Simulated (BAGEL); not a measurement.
# H2 (hydrogen): FCI/STO-3G (density fitting with qzvpp-jkfit)

What is the electronic atomisation energy of H2 (hydrogen) at FCI/STO-3G (density fitting with qzvpp-jkfit)? 

The results are computed with BAGEL 1.2.2.

17 further runs of the same task are left out: 13 that didn't finish, 4 set aside as unsound or not needed.

### Step 1. Starting point

H2 has 2 atoms, charge 0, and is taken as a singlet. SMILES: `[H][H]`. The shape is that of a PBE0-D4/def2-TZVP optimisation.

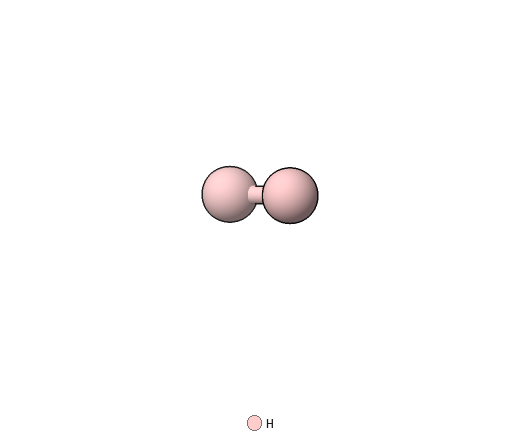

Viewed from a chosen angle; hydrogen pink.

### Step 2. The energy at FCI/STO-3G (density fitting with qzvpp-jkfit)

Input file calc.json:

```json
{ "bagel": [

{
  "title": "molecule",
  "basis": "sto-3g",
  "df_basis": "qzvpp-jkfit",
  "angstrom": true,
  "geometry": [
    { "atom": "H", "xyz": [    0.319300,   -0.099200,    0.165500 ] },
    { "atom": "H", "xyz": [   -0.319300,    0.099200,   -0.165500 ] }
  ]
},
{ "title": "hf" },
{ "title": "fci", "nstate": 1 }

]}
```

Command:

```bash
BAGEL_NUM_THREADS=1 BAGEL calc.json > calc.out
```

Log:

```text
* using 1 threads per process

  ===============================================================
  ===============================================================

  *** Geometry ***

  { "atom" : "H", "xyz" : [      0.603390,     -0.187461,      0.312750 ] },
  { "atom" : "H", "xyz" : [     -0.603390,      0.187461,     -0.312750 ] },

  Number of auxiliary basis functions:       36

  Since a DF basis is specified, we compute 2- and 3-index integrals:
    o Being stored without compression. Storage requirement is 0.000 GB

  Number of basis functions:        2
  Number of electrons      :        2

    * METHOD: MOLECULE                             0.01

  *** RHF ***

  === Nuclear Repulsion ===
     0.7092142410

      * DIIS with orbital gradients will be used.

  === RHF iteration (sto-3g) ===
      0         -1.11642953          0.00000000           0.00
    * SCF iteration converged.

    * Permanent dipole moment:
           (   -0.000000,     0.000000,    -0.000000) a.u.

    * METHOD: HF                                   0.01

  ---------------------------
        FCI calculation
  ---------------------------

  Performs exactly the same way as Knowles & Handy 1984 CPL

  o alpha-beta strings
      length:             4
  o size of the space
      determinant space:  4
      spin-adapted space: 3

  o single displacement lists (alpha)
      length:             4
  o single displacement lists (beta)
      length:             4
 Constructing space of all determinants that can formed by removing 1 electron from 1 alpha and 1 beta electrons.

 Space is made up of 4 determinants.
  o forming links

     guess   0:   closed 1.                   open ..

  === FCI iteration ===

      0  0        -1.11642953     9.07e-02      0.00
      1  0 *      -1.13722620     2.10e-16      0.00

     * ci vector, state   0, <S^2> = 0.0000
       2.    -0.9934964751
       .2     0.1138628736

    * METHOD: FCI                                  0.00

  ===============================================================
```

Wall time 0.34 s (1 thread of Intel Xeon 6975P-C (Granite Rapids), shared host).

### Step 3. The H atom: the energy at UHF/STO-3G (density fitting with qzvpp-jkfit)

Input file job.json:

```json
{ "bagel" : [

{
  "title" : "molecule",
  "basis" : "sto-3g",
  "df_basis" : "qzvpp-jkfit",
  "angstrom" : true,
  "geometry" : [
    { "atom" : "H", "xyz" : [       0.000000,       0.000000,       0.000000 ] }
  ]
},

{
  "title" : "uhf",
  "charge" : 0,
  "nopen" : 1
},

{
  "title" : "print",
  "file" : "orbitals.molden",
  "orbitals" : true
}

]}
```

Run the same way, it converges to -0.46658 Eh (log not shown).

### Step 4. Summary of results

Level: FCI/STO-3G (density fitting with qzvpp-jkfit).

```
                     quantity        value
       molecule: total energy  -1.13723 Eh
         H atom: total energy  -0.46658 Eh
        H atom: dipole moment       0.00 D
                 H atom: ⟨S²⟩        0.750
electronic atomisation energy     5.553 eV
```

In words: Taking the molecule apart into free atoms costs 5.55 eV (536 kJ/mol), before zero-point energy and without spin-orbit coupling. In a minimal basis such a difference can be off by several eV, whatever the method.
